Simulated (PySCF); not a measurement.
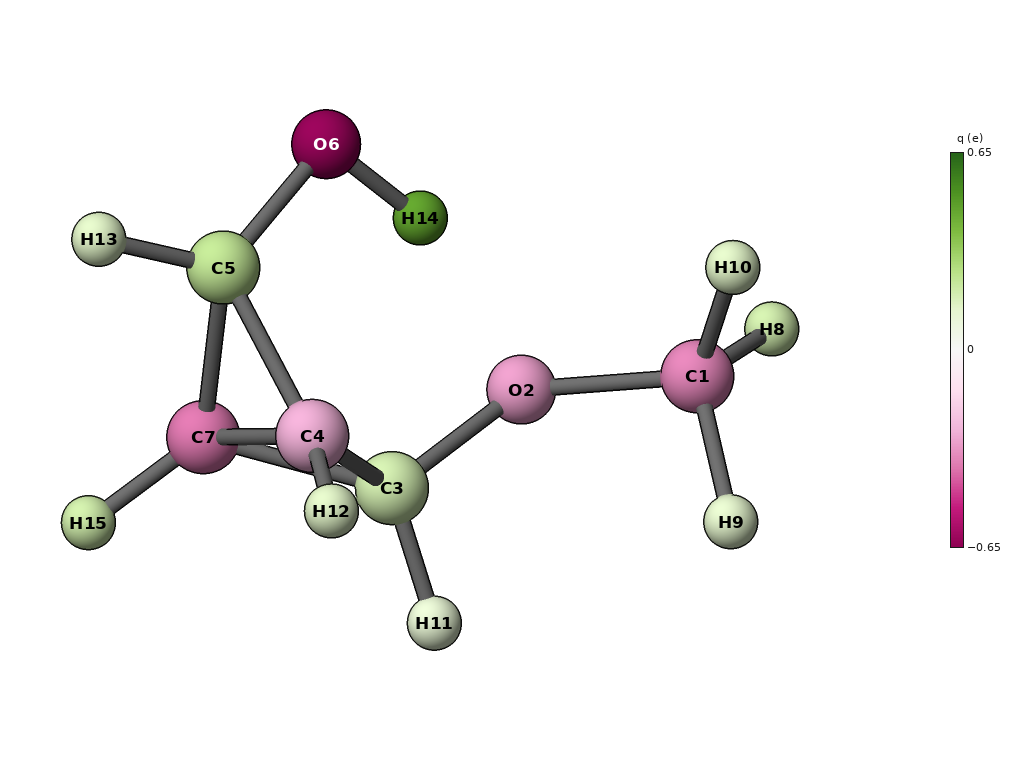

Atoms are coloured by their ESP-fitted charges. Geometry: a distorted geometry made from a computed GFN2-xTB structure, not a minimum. Level of theory: PBE0/pcSseg-1, gas phase (PySCF 2.14.0).

Give the ESP-fitted charges atom by atom.

```tsv
atom	value (e)
C1	−0.36
O2	−0.31
C3	0.19
C4	−0.27
C5	0.23
O6	−0.62
C7	−0.38
H8	0.19
H9	0.13
H10	0.14
H11	0.12
H12	0.14
H13	0.14
H14	0.46
H15	0.19
```

The PBE0/pcSseg-1 NMR shielding run behind this (15 atoms in its input) took 23 s of wall time on one thread (processor not recorded).
